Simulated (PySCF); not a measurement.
C₄H₅N (Cyclopropylisocyanide)

Input file:

```
{"job": {"kind": "nmr", "xc": "PBE0", "basis": "pcSseg-2"}, "charge": 0, "multiplicity": 1}
C      2.655347    -0.750351    -0.310635
N      1.586942    -0.491385     0.077725
C      0.311979    -0.188438     0.543374
C     -0.441400     0.940128    -0.094186
C     -0.866779    -0.472639    -0.337954
H      0.202036    -0.338610     1.610003
H      0.058257     1.460091    -0.900404
H     -1.040349     1.563402     0.556657
H     -0.652449    -0.901600    -1.307558
H     -1.763917    -0.841067     0.141904
```

Launched as:

```sh
OMP_NUM_THREADS=1 python probes_run.py task.json out
```

Geometry: PBE0-D3(BJ)/def2-TZVP.

Theory: PBE0/pcSseg-2, SCF density, gas phase, non-relativistic in PySCF.

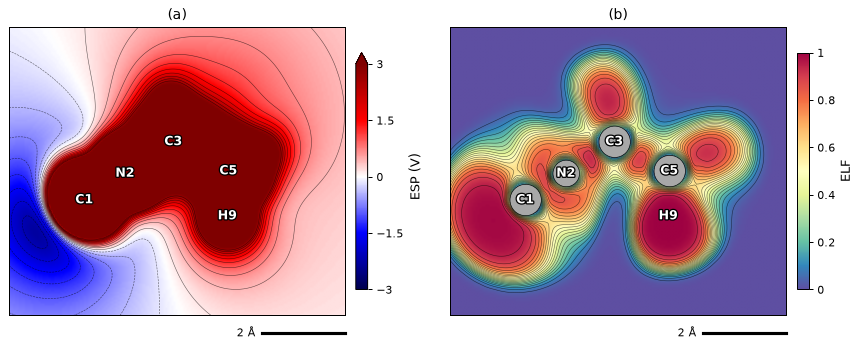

Figure 1. (a) molecular electrostatic potential; (b) ELF on the plane of atoms N2, C3 and C5. Grey discs cover the atomic cores in the ELF map.

**Describe what can be read from this map.**

Atoms in the plane: C, N and H.
C–N (1.17 Å): the ELF peaks at about 0.85 between the atoms: a multiple bond.
C–C (1.50 Å): the ELF peaks at about 0.90 between the atoms: a covalent bond.
C–H (1.08 Å): the ELF climbs to about 1 towards the hydrogen, as it does in any bond to H; a covalent bond by its length.
The ELF also peaks beside C1, away from the bonds: lone-pair regions.
In this plane, outside the dense part of the molecule, the potential is most negative (−2.3 V) near C1.

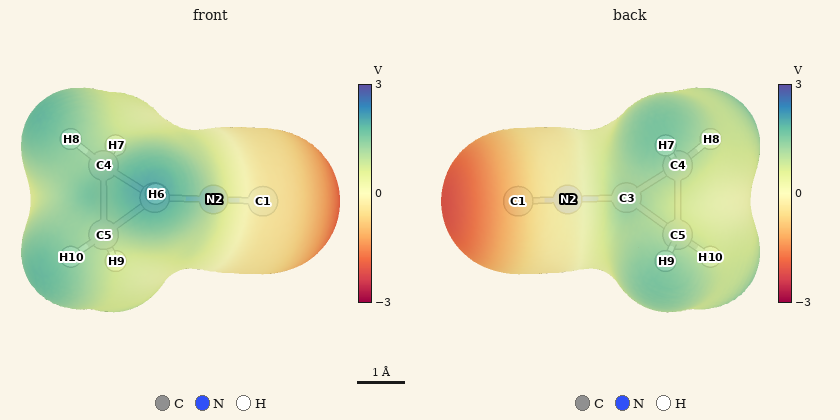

Figure 2. The molecular electrostatic potential painted on the density surface at 0.004 e/bohr³, seen from the front and from behind; red is negative and blue positive.

**Describe the electrostatic potential map.**

The most negative region (about −2.1 V) lies over C1, the most positive (about +2.0 V) over H6.

**What dipole moment does the calculation give?**

Its dipole moment is 4.08 D.

The PBE0/pcSseg-2 NMR shielding run behind this (10 atoms in its input) took 48 s of wall time on one thread of Arm Neoverse N1, with a peak memory of 0.86 GiB. The host was shared, so the time is rough.
